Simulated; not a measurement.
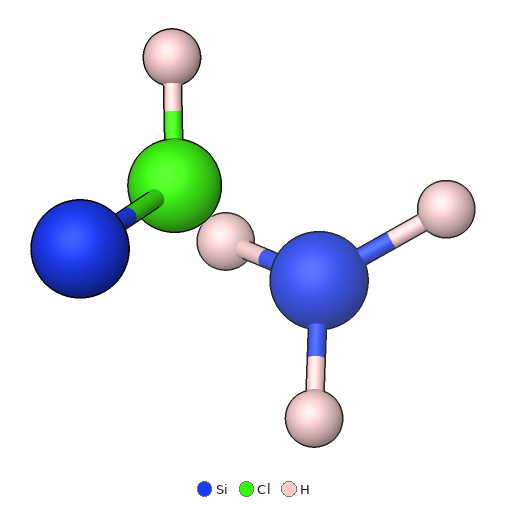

The species has charge +1 and is a spin singlet. The computed structure is the end point of a PBE-D4/def2-SVP optimisation. No frequency run is at hand to confirm it as a minimum. Properties computed with RKS PBE-D4/def2-SVP.

### Give the dispersion correction at this level.

−12.1 kJ/mol.

Cost: the run behind this (7 atoms in its input) took 15 s (wall time) on 2 threads of Arm Neoverse V2. The host was shared, so the time is rough. The program was a development build.
